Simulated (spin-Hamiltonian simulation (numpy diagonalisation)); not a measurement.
# EPR of Mn⁴⁺ as the crystal turns

Each point is a computed resonance of Mn⁴⁺ at 94 GHz for one direction of the field in the zy plane; larger points absorb more strongly. Spin S = 3/2; g = 1.9907, 1.9889 and 1.9871 along x, y and z; D = 302 MHz; E = 30.2 MHz. Nuclei are left out.

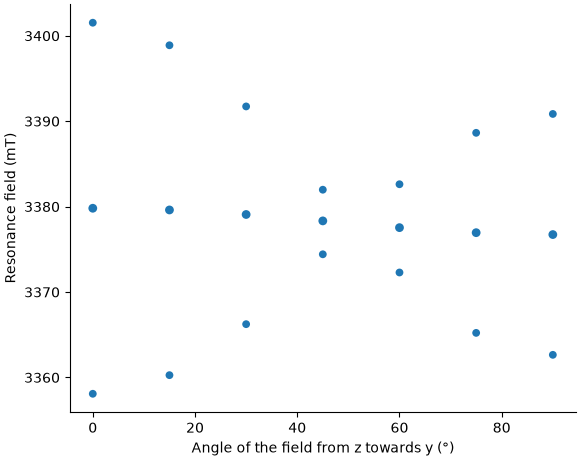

A spin of 3/2 has three allowed transitions in a strong field. With the field along z the lines run from 3358.1 to 3401.5 mT.
